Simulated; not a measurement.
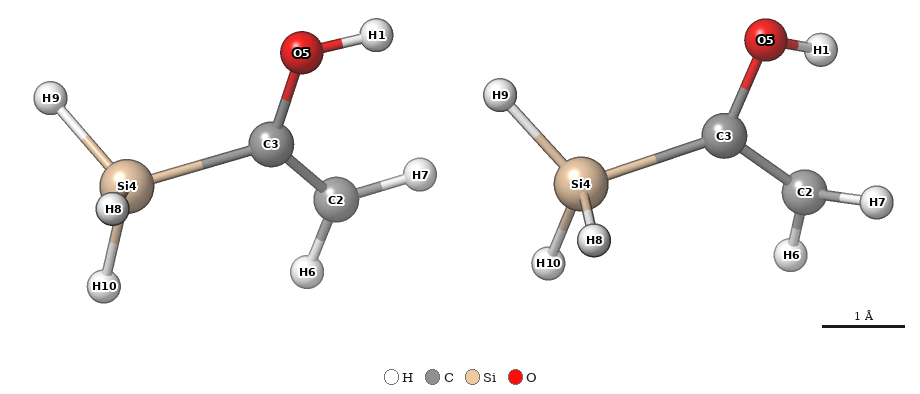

Two geometries of C$_{2}$H$_{6}$OSi (started from a transition state, displaced along its imaginary mode), drawn at one scale. One is the start of a relaxation, the other its converged end. A ball-and-stick model, seen at a tilt.

Level of theory: RKS PBE0-D4/def2-TZVP. Set-up: force threshold 0.005 eV/Å; at most 200 steps.

**Which one is relaxed?**

The left one is the relaxed one. The energy falls by 164.2 kJ/mol in 11 geometry steps. The largest force component goes from 3 to 0.0011 eV/Å. The largest move after the best rigid fit is that of H7, 1.05 Å. Largest moves by element: H 1.05 Å, O 0.36 Å, C 0.16 Å, Si 0.08 Å. Near-neighbour distances that change, for instance: C2–H7 1.141 → 1.088 Å, C2–C3 1.375 → 1.333 Å, H1–O5 0.929 → 0.965 Å, C2–H6 1.048 → 1.081 Å. Bond angles that change, for instance: H1–O5–C3 86.9° → 109.5°, C2–C3–O5 108.8° → 124.1°, C3–C2–H7 107.9° → 122.2°. Among other motions, groups turn about C3–Si4 by about 30°. Cost: 19 s on 4 threads of Arm Neoverse V2, on a shared host.
